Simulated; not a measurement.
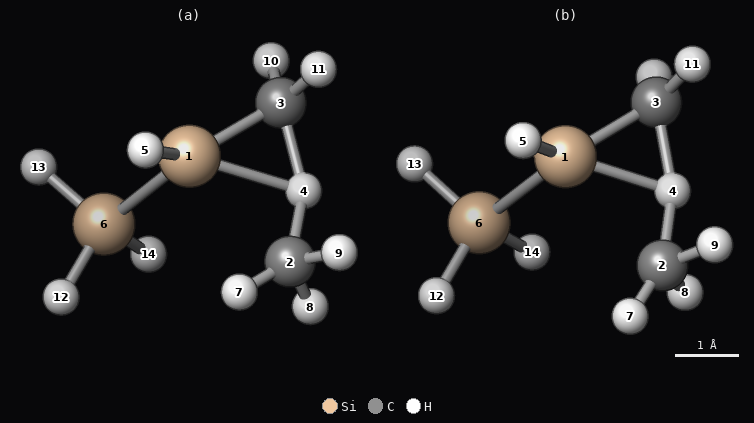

The structure of C$_{2}$H$_{10}$Si$_{2}$ before (left) and after (right) a constrained relaxation, at one scale.

A ball-and-stick model, seen at a tilt.

The reaction that was planned forms C2–H4 and breaks Si1–C2, C3–H4 (atoms numbered from 1 in input order).

The calculation used RKS PBE0-D4/def2-SVP. Set-up: held fixed: the distance between atoms 2 (C) and 4 (H), the distance between atoms 1 (Si) and 2 (C), the distance between atoms 3 (C) and 4 (H), counting from 1; force threshold 0.04 eV/Å; at most 150 steps.

Describe what moved and what it gained.

Answer. Over 6 geometry steps the energy falls by 31.9 kJ/mol. Largest force component left free by the constraints: 0.88 eV/Å at the start, 0.031 eV/Å at the end. The largest move after the best rigid fit is that of H7, 0.45 Å. By element the largest moves are H 0.45 Å, C 0.10 Å, Si 0.04 Å. Among the contacts that change: Si1–H4 1.956 → 1.833 Å, Si1–Si6 2.303 → 2.335 Å, Si6–H14 1.463 → 1.495 Å, Si6–H13 1.468 → 1.496 Å. Among the angles between lasting bonds that change: H4–C2–H7 139.1° → 158.7°, H4–C2–H8 96.3° → 82.4°, H4–C2–H9 98.7° → 86.5°.

The PBE0-D4/def2-SVP run behind this (14 atoms in its input) took 7 s (wall time) on 8 threads of Arm Neoverse V2. Command: `dft run in.yaml --threads 8 --pin off --events-out ev --progress --plain --max-ram 19148MiB`. The host was shared, and the program was a development build.
